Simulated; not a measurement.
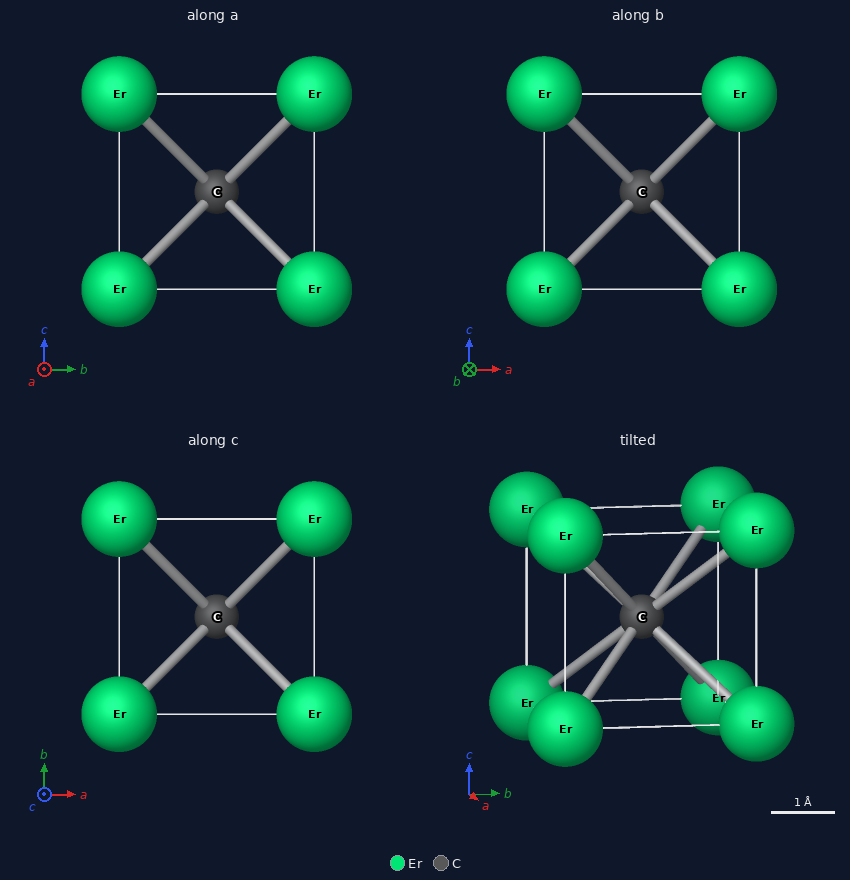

We look at a ball-and-stick model of the crystal along the a axis, along the b axis, along the c axis and slightly off an axis. Thin lines show the conventional unit cell, with boundary atoms drawn in all their periodic places.

Lattice parameters: a = 3.117 Å, b = 3.117 Å, c = 3.117 Å, α = 90.00°, β = 90.00°, γ = 90.00°.

**Record the structure as a table of Wyckoff sites.**

Space group Pm-3m (No. 221).
```json
{"atom": "Er", "site": "1a", "x": "0.0000", "y": "0.0000", "z": "0.0000"}
{"atom": "C", "site": "1b", "x": "0.5000", "y": "0.5000", "z": "0.5000"}
```

The cell started as a structure type filled with these elements by a generator (whether the compound takes this form wasn't checked). The cell was then strained or its atoms displaced on purpose. It was run through an electronic-structure code as a DFT input.

At this level of theory the run's own cell isn't at rest (stretched, at -8 GPa), so its distances can differ from those at equilibrium, the more so the softer the solid.

Timing: the r2SCAN single point behind this (2 atoms in its input) took 2 min of wall time on 2 threads of Arm Neoverse V2, with a peak memory of 1.3 GiB. The host was shared, so the time is rough. The program was a development build.
